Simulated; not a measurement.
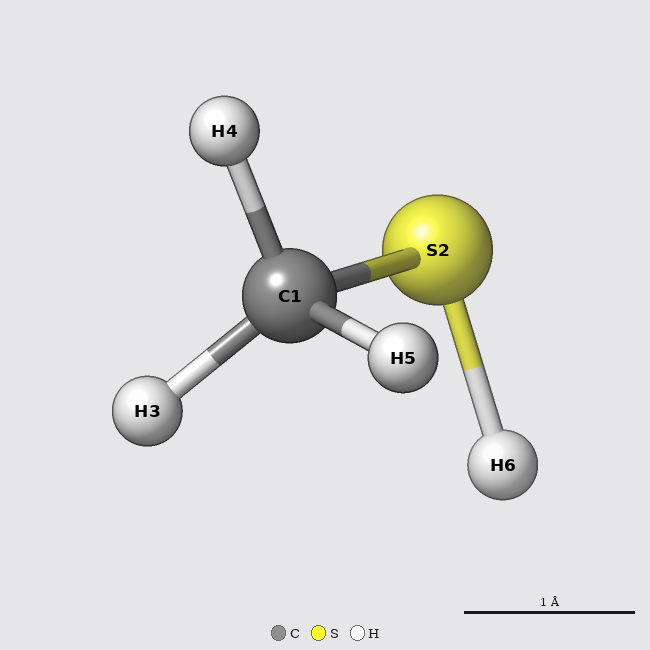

Atoms carry their numbers in the input. The computed structure is the end point of a PBE0-D4/def2-TZVP optimisation. No frequency run is at hand to confirm it as a minimum.

Give the bond lengths.

```csv
bond,length (Å)
C1–S2,1.806
C1–H3,1.089
C1–H4,1.090
C1–H5,1.089
S2–H6,1.342
```

Cost: the PBE0-D4/def2-TZVP relaxation behind this took 9.5 s of wall time on one NVIDIA H100 GPU, with 2 threads (processor not recorded). Shared GPU; development build.
